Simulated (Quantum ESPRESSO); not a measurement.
# BAs, zinc blende or diamond type, strained in the (001) plane, stepped through biaxial strain in the plane, part 4 of 6

Aim: how the results for BAs, zinc blende or diamond type, strained in the (001) plane change with biaxial strain in the plane.

Quantum ESPRESSO 7.5; plane-wave DFT, PBE, GBRV ultrasoft pseudopotentials.

So far. Step 2 (Variable-cell relaxation of the reference):  The last row is no step: it is a fresh SCF in the final cell with a new plane-wave basis, +0 meV from the row before. Step 3 (Relaxing cell and ions, -4 %):  The last row is no step: it is a fresh SCF in the final cell with a new plane-wave basis, -0 meV from the row before.

## 6. Relaxing cell and ions, -3 %

Contents of m1.relax.in:

```
&control
  prefix = 'm1.relax'
  outdir = './out'
  pseudo_dir = './pseudo'
  nstep = 40
  forc_conv_thr = 0.001
  calculation = 'vc-relax'
/
&system
  ibrav = 0
  nat = 4
  ntyp = 2
  ecutwfc = 50
  ecutrho = 250
  occupations = 'fixed'
/
&electrons
  conv_thr = 1e-10
  mixing_beta = 0.6
  electron_maxstep = 120
/
&ions
/
&cell
  cell_dofree = 'z'
  press_conv_thr = 0.3
/
ATOMIC_SPECIES
  B   10.8100  b_pbe_v1.4.uspp.F.UPF
  As  74.9216  as_pbe_v1.uspp.F.UPF
CELL_PARAMETERS angstrom
  3.30529826933000 0.00000000000000 0.00000000000000
  0.00000000000000 3.30529826933000 0.00000000000000
  0.00000000000000 0.00000000000000 4.81829167200000
ATOMIC_POSITIONS crystal
  B   0.000000000000 0.000000000000 0.000000000000
  As  0.500000000000 0.000000000000 0.250000321600
  B   0.500000000000 0.500000000000 0.500000000000
  As  0.000000000000 0.500000000000 0.749999678400
K_POINTS automatic
  8 8 6 0 0 0
```

Run with:

```console
> OMP_NUM_THREADS=1 mpirun -n 4 pw.x -nk 4 -in m1.relax.in > m1.relax.out
```

Log:

```text
[banner, memory and clock lines left out]
Program PWSCF v.7.5 starts
[...]
Message from routine setup:
[...]
number of electrons       =        16.00
     number of Kohn-Sham states=            8
     kinetic-energy cutoff     =      50.0000  Ry
     charge density cutoff     =     250.0000  Ry
[...]
number of k points=    60
[...]
Dense  grid:    23685 G-vectors     FFT dimensions: (  32,  32,  45)
[...]
Starting wfcs are   16 randomized atomic wfcs
[...]
estimated scf accuracy    <       0.30306335 Ry
[...]
estimated scf accuracy    <       0.01784382 Ry
[...]
estimated scf accuracy    <       0.00320313 Ry
[...]
estimated scf accuracy    <       0.00122761 Ry
[...]
estimated scf accuracy    <       0.00056818 Ry
[...]
estimated scf accuracy    <       0.00044283 Ry
[...]
estimated scf accuracy    <       0.00030084 Ry
[...]
estimated scf accuracy    <       0.00000391 Ry
[...]
estimated scf accuracy    <       0.00003837 Ry
[...]
estimated scf accuracy    <       0.00001761 Ry
[...]
estimated scf accuracy    <       0.00000031 Ry
[...]
estimated scf accuracy    <       0.00000008 Ry
[...]
estimated scf accuracy    <       0.00000012 Ry
[...]
estimated scf accuracy    <          9.2E-09 Ry
[...]
estimated scf accuracy    <          2.0E-09 Ry
[...]
estimated scf accuracy    <          1.3E-09 Ry
[...]
highest occupied level (ev):     9.2290
!    total energy              =     -93.32629351 Ry
     estimated scf accuracy    <          7.1E-12 Ry
[...]
one-electron contribution =      13.89091396 Ry
     hartree contribution      =       2.43866885 Ry
     xc contribution           =     -69.31863327 Ry
     ewald contribution        =     -40.33724304 Ry
     convergence has been achieved in  17 iterations
[...]
Total force =     0.000001     Total SCF correction =     0.000001
[...]
estimated scf accuracy    <       0.00002708 Ry
[...]
estimated scf accuracy    <       0.00000079 Ry
[...]
estimated scf accuracy    <       0.00000027 Ry
[...]
estimated scf accuracy    <       0.00000030 Ry
[...]
estimated scf accuracy    <       0.00000018 Ry
[...]
estimated scf accuracy    <       0.00000021 Ry
[...]
estimated scf accuracy    <       0.00000004 Ry
[...]
estimated scf accuracy    <       0.00000003 Ry
[...]
estimated scf accuracy    <          3.3E-09 Ry
[...]
estimated scf accuracy    <          1.5E-09 Ry
[...]
estimated scf accuracy    <          2.7E-10 Ry
[...]
highest occupied level (ev):     9.1493
!    total energy              =     -93.32691608 Ry
     estimated scf accuracy    <          7.7E-11 Ry
[...]
one-electron contribution =      13.75518079 Ry
     hartree contribution      =       2.44966405 Ry
     xc contribution           =     -69.29531644 Ry
     ewald contribution        =     -40.23644448 Ry
     convergence has been achieved in  12 iterations
[...]
Total force =     0.000002     Total SCF correction =     0.000000
[...]
estimated scf accuracy    <       0.00001947 Ry
[...]
estimated scf accuracy    <       0.00000056 Ry
[...]
estimated scf accuracy    <       0.00000021 Ry
[...]
estimated scf accuracy    <       0.00000029 Ry
[...]
estimated scf accuracy    <       0.00000013 Ry
[...]
estimated scf accuracy    <       0.00000012 Ry
[...]
estimated scf accuracy    <       0.00000002 Ry
[...]
estimated scf accuracy    <       0.00000002 Ry
[...]
estimated scf accuracy    <          3.8E-10 Ry
[...]
estimated scf accuracy    <          1.2E-09 Ry
[...]
estimated scf accuracy    <          3.5E-10 Ry
[...]
estimated scf accuracy    <          5.4E-10 Ry
[...]
estimated scf accuracy    <          1.2E-10 Ry
[...]
estimated scf accuracy    <          4.2E-11 Ry
[...]
estimated scf accuracy    <          2.1E-12 Ry
[...]
estimated scf accuracy    <          1.4E-12 Ry
[...]
highest occupied level (ev):     9.0826
!    total energy              =     -93.32708702 Ry
     estimated scf accuracy    <          7.5E-13 Ry
[...]
one-electron contribution =      13.64128238 Ry
     hartree contribution      =       2.45869101 Ry
     xc contribution           =     -69.27551618 Ry
     ewald contribution        =     -40.15154423 Ry
     convergence has been achieved in  17 iterations
[...]
Total force =     0.000002     Total SCF correction =     0.000000
[...]
estimated scf accuracy    <          8.8E-09 Ry
[...]
estimated scf accuracy    <          4.0E-10 Ry
[...]
estimated scf accuracy    <          7.3E-11 Ry
[...]
estimated scf accuracy    <          2.9E-11 Ry
[...]
highest occupied level (ev):     9.0813
!    total energy              =     -93.32708708 Ry
     estimated scf accuracy    <          3.4E-13 Ry
[...]
one-electron contribution =      13.63910562 Ry
     hartree contribution      =       2.45886148 Ry
     xc contribution           =     -69.27513579 Ry
     ewald contribution        =     -40.14991839 Ry
     convergence has been achieved in   5 iterations
[...]
Total force =     0.000001     Total SCF correction =     0.000000
[...]
number of electrons       =        16.00
     number of Kohn-Sham states=            8
     kinetic-energy cutoff     =      50.0000  Ry
     charge density cutoff     =     250.0000  Ry
[...]
number of k points=    60
[...]
Dense  grid:    24039 G-vectors     FFT dimensions: (  32,  32,  48)
[...]
Starting wfcs are   16 randomized atomic wfcs
[...]
estimated scf accuracy    <       0.31221842 Ry
[...]
estimated scf accuracy    <       0.02737953 Ry
[...]
estimated scf accuracy    <       0.00295445 Ry
[...]
estimated scf accuracy    <       0.00119998 Ry
[...]
estimated scf accuracy    <       0.00008688 Ry
[...]
estimated scf accuracy    <       0.00004322 Ry
[...]
estimated scf accuracy    <       0.00000004 Ry
[...]
estimated scf accuracy    <       0.00000045 Ry
[...]
estimated scf accuracy    <       0.00000044 Ry
[...]
estimated scf accuracy    <       0.00000015 Ry
[...]
estimated scf accuracy    <       0.00000005 Ry
[...]
estimated scf accuracy    <          4.6E-09 Ry
[...]
estimated scf accuracy    <          6.4E-09 Ry
[...]
estimated scf accuracy    <          9.4E-09 Ry
[...]
estimated scf accuracy    <          2.5E-09 Ry
[...]
estimated scf accuracy    <          1.6E-10 Ry
[...]
estimated scf accuracy    <          1.3E-10 Ry
[...]
estimated scf accuracy    <          4.9E-11 Ry
[...]
highest occupied level (ev):     9.0812
!    total energy              =     -93.32710961 Ry
     estimated scf accuracy    <          5.5E-13 Ry
[...]
one-electron contribution =      13.63894173 Ry
     hartree contribution      =       2.45886453 Ry
     xc contribution           =     -69.27499748 Ry
     ewald contribution        =     -40.14991839 Ry
     convergence has been achieved in  19 iterations
[...]
Total force =     0.000000     Total SCF correction =     0.000000
[...]
```

Run time: 45 s. Hardware: 4 MPI ranks of Intel Xeon Platinum 8259CL at 2.50GHz (Skylake/Cascade Lake), shared host; peak memory 0.35 GiB; 3 min of CPU time.

The steps of the relaxation:

```csv
step,energy less that of the first step (eV),largest force (eV/Å),volume (Å³)
1,0.0000,0.0000,52.64
2,-0.0085,0.0000,53.05
3,-0.0108,0.0000,53.40
4,-0.0108,0.0000,53.40
5,-0.0111,0.0000,53.40
```

```csv
"conventional cell, symmetrised",before,after,change
a (Å),3.305,3.305,-0.0 %
b (Å),3.305,3.305,-0.0 %
c (Å),4.818,4.888,+1.5 %
volume (Å³/atom),13.16,13.35,+1.5 %
```

The relaxed structure:

```xyz
4
Lattice="3.3053 0.0000 0.0000 0.0000 3.3053 0.0000 0.0000 0.0000 4.8882" Properties=species:S:1:pos:R:3 pbc="T T T"
B     0.0000    0.0000    0.0000
As    1.6526    0.0000    1.2220
B     1.6526    1.6526    2.4441
As    0.0000    1.6526    3.6661
```

 The last row is no step: it is a fresh SCF in the final cell with a new plane-wave basis, -0 meV from the row before.

This step gave:

| Property | Result |
| --- | --- |
| free energy | -1269.7800 eV |
| valence top, on the run's zero | 9.081 eV |

## 7. SCF with pw.x, -3 %

Contents of m1.scf.in:

```
&control
  prefix = 'm1.scf'
  outdir = './out'
  pseudo_dir = './pseudo'
  calculation = 'scf'
  tprnfor = .true.
/
&system
  ibrav = 0
  nat = 4
  ntyp = 2
  ecutwfc = 40
  ecutrho = 200
  occupations = 'fixed'
  nbnd = 12
/
&electrons
  conv_thr = 1e-09
  mixing_beta = 0.6
  electron_maxstep = 120
/
ATOMIC_SPECIES
  B   10.8100  b_pbe_v1.4.uspp.F.UPF
  As  74.9216  as_pbe_v1.uspp.F.UPF
CELL_PARAMETERS angstrom
  3.30529826900000 0.00000000000000 0.00000000000000
  0.00000000000000 3.30529826900000 0.00000000000000
  0.00000000000000 0.00000000000000 4.88818114200000
ATOMIC_POSITIONS crystal
  B   0.000000000000 0.000000000000 0.000000000000
  As  0.500000000000 0.000000000000 0.250000034600
  B   0.500000000000 0.500000000000 0.500000000000
  As  0.000000000000 0.500000000000 0.749999965400
K_POINTS automatic
  8 8 6 0 0 0
```

Run with:

```console
> OMP_NUM_THREADS=1 mpirun -n 4 pw.x -nk 4 -in m1.scf.in > m1.scf.out
```

Log:

```text
[banner, memory and clock lines left out]
Program PWSCF v.7.5 starts
[...]
Message from routine setup:
[...]
number of electrons       =        16.00
     number of Kohn-Sham states=           12
     kinetic-energy cutoff     =      40.0000  Ry
     charge density cutoff     =     200.0000  Ry
[...]
number of k points=    60
[...]
Dense  grid:    17165 G-vectors     FFT dimensions: (  30,  30,  45)
[...]
Starting wfcs are   16 randomized atomic wfcs
[...]
estimated scf accuracy    <       0.29946613 Ry
[...]
estimated scf accuracy    <       0.03100106 Ry
[...]
estimated scf accuracy    <       0.00193145 Ry
[...]
estimated scf accuracy    <       0.00033879 Ry
[...]
estimated scf accuracy    <       0.00001603 Ry
[...]
estimated scf accuracy    <       0.00000311 Ry
[...]
estimated scf accuracy    <       0.00000010 Ry
[...]
estimated scf accuracy    <          7.4E-09 Ry
[...]
highest occupied, lowest unoccupied level (ev):     9.0819    9.9162
!    total energy              =     -93.32671973 Ry
     estimated scf accuracy    <          2.3E-11 Ry
[...]
one-electron contribution =      13.64191524 Ry
     hartree contribution      =       2.45891494 Ry
     xc contribution           =     -69.27763151 Ry
     ewald contribution        =     -40.14991840 Ry
     convergence has been achieved in   9 iterations
[...]
Total force =     0.000002     Total SCF correction =     0.000000
[...]
```

It took 6 s on 4 MPI ranks; peak memory 0.3 GiB.

This step gave:

* free energy: -1269.7747 eV
* valence top, on the run's zero: 9.082 eV
* conduction bottom, on the run's zero: 9.916 eV
* gap by band count: 0.8343 eV

## 8. Complex bands with pwcond.x, -3 %

Contents of m1.cbs.in:

```
&inputcond
  outdir = './out'
  prefixl = 'm1.scf'
  band_file = 'm1.cbs'
  ikind = 0
  ewind = 4.0
  epsproj = 1e-05
  nz1 = 7
  energy0 = 3.5
  denergy = -0.1
/
3
  0.00000000 0.00000000 1.00000000
  0.50000000 0.00000000 1.00000000
  0.50000000 0.50000000 1.00000000
46
```

Run with:

```console
> OMP_NUM_THREADS=1 mpirun -n 4 pwcond.x -in m1.cbs.in > m1.cbs.out
```

Log:

```text
[banner, memory and clock lines left out]
Program PWCOND v.7.5 starts
[citation notice left out]

[...]
./out/m1.scf.save/

     IMPORTANT: XC functional enforced from input :
     Exchange-correlation= PBE
                           (   1   4   3   4   0   0   0)
     Any further DFT definition will be discarded
     Please, verify this is what you really want

     Reading collected, re-writing distributed wavefunctions

===== INPUT FILE containing the left lead =====

     GEOMETRY:

     lattice parameter (alat)  =       6.2461  a.u.
[...]
-0.0968434  -0.0000000   3.4000000
  -0.0968434  -0.0000000   3.4000000
  -0.3634987   0.0000000   3.4000000
[... further energies and points left out ...]
---  E-Ef =   -0.9000000  k =    0.5000000   0.5000000
---  ie =         45  ik =          3
 Nchannels of the left tip =            0
 Right moving states:
   k1(2pi/a)   k2(2pi/a)   E-Ef (eV)
 Left moving states:
   k1(2pi/a)   k2(2pi/a)   E-Ef (eV)

---  E-Ef =   -1.0000000  k =    0.5000000   0.5000000
---  ie =         46  ik =          3
 Nchannels of the left tip =            0
 Right moving states:
   k1(2pi/a)   k2(2pi/a)   E-Ef (eV)
 Left moving states:
   k1(2pi/a)   k2(2pi/a)   E-Ef (eV)

[...]
```

It took 87 s on 4 MPI ranks; peak memory 0.27 GiB; 5.8 min of CPU time.

K across = (0, 0) in the cell's reciprocal vectors; values within 0.0025 1/Å of each other count once, columns are sorted by size at each energy, a dash where no further value was kept. The Im kz of the slowest decaying states by energy, zero at the highest filled level of the SCF mesh:

```csv
energy (eV),decay 1 (Å⁻¹),decay 2 (Å⁻¹),decay 3 (Å⁻¹)
-1.00,0.831,1.80,2.02
-0.70,0.778,1.78,2
-0.50,0.74,1.77,1.99
-0.20,0.121,0.68,1.75
0.00,0.009,0.158,0.637
0.10,0.074,0.173,0.615
0.30,0.122,0.197,0.566
0.60,0.161,0.226,0.484
0.90,0.183,0.248,0.385
1.10,0.191,0.26,0.299
1.40,0.029,0.197,0.275
1.60,0.196,0.283,1.62
1.90,0.189,0.292,1.6
2.20,0.174,0.299,1.58
2.40,0.159,0.302,1.56
2.70,0.126,0.306,1.54
3.00,0.063,0.31,1.52
3.20,0.314,1.50,1.70
3.50,0.103,0.325,1.48
```

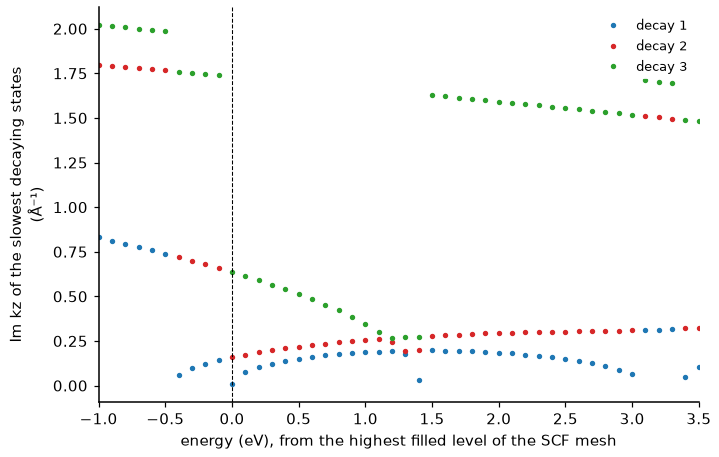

Im kz of the slowest decaying states against energy.

[end of part 4 of 6]

[Logs are printed without paths, hosts, clocks, repeated set-up lines and the standing remarks that a program may print on its own settings, such as how far it seeks lower states.]

[Hosts, paths, dates, database ids (printed as entryN), source tags and the programs' standing remarks are cut or masked in the printed files.]

[Maps of the electrostatic potential energy from the unnamed code leave out the sawtooth potential of an applied field or a dipole correction, so their vacuum need not be flat; planar profiles and work functions include it.]
